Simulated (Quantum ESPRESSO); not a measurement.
## MgO (001), rock salt: the electronic dielectric constant against in-plane strain

How does ε∞, from linear response (ph.x, fixed occupations, ions clamped), follow the in-plane strain?

Calculated with Quantum ESPRESSO 7.5, PBEsol, GBRV 1.5 ultrasoft potentials, cutoff 680 eV, Fermi–Dirac smearing 0.02 eV, k-mesh 9×9×7, no spin polarisation, no spin-orbit coupling.

| in-plane strain (%) | V (Å³/atom) | ε_xx | ε_yy | ε_zz | mean | gap (eV) |
| --- | --- | --- | --- | --- | --- | --- |
| −3 | 8.976 | 3.157 | 3.157 | 3.274 | 3.196 | 4.982 |
| −1 | 9.224 | 3.213 | 3.213 | 3.251 | 3.226 | 4.763 |
| 0 | 9.352 | 3.242 | 3.242 | 3.241 | 3.242 | 4.653 |
| 1 | 9.483 | 3.271 | 3.271 | 3.233 | 3.259 | 4.506 |
| 2 | 9.616 | 3.301 | 3.301 | 3.226 | 3.276 | 4.359 |
| 3 | 9.752 | 3.332 | 3.332 | 3.219 | 3.294 | 4.212 |

**Question.** Give the mean ε∞ and the long-wavelength refractive index at x = -2, a row left out above (x is the first column).

Least squares with ε = e0 + e1 x + e2 x² gives e0 = 3.2421, e1 = 0.016343 and e2 = 0.0003214. At x = -2 this is 3.211, so n = √ε = 1.792 as an average over directions. The run itself gives 3.210, so the estimate misses by 0.001, a rounding's worth.

Along the table the mean ε∞ rises wherever the smallest gap falls, which need not be its cause. Semilocal functionals tend to give ε∞ too large, the k-mesh wasn't converged for it (a zone-centred mesh of this size overestimates it where the gap is small), and polar lattice vibrations add to the static constant, which isn't calculated here.

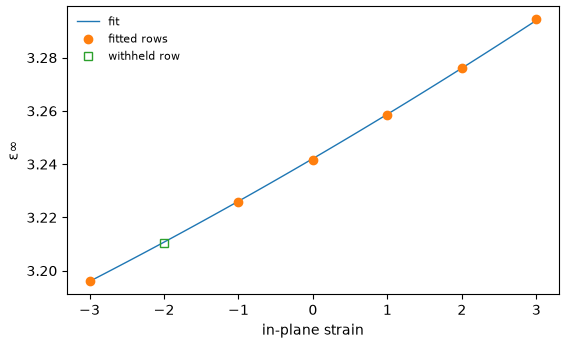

The fitted law, the rows behind it and the withheld row.

Measured cost of this study's runs, whether or not they are used above (Quantum ESPRESSO's pw.x, PBEsol, MgO, cutoff 680.3 eV), all on 4 MPI ranks of Intel Xeon Platinum 8488C (Sapphire Rapids), shared host:

| run | atoms | k-mesh | runs | wall time |
| --- | --- | --- | --- | --- |
| cell relaxation | 2 | 11×11×11 | 1 | 4.9 s |
| cell relaxation, bands at fixed density and linear response | 4 | 9×9×7 | 7 | 57 to 82 s each |
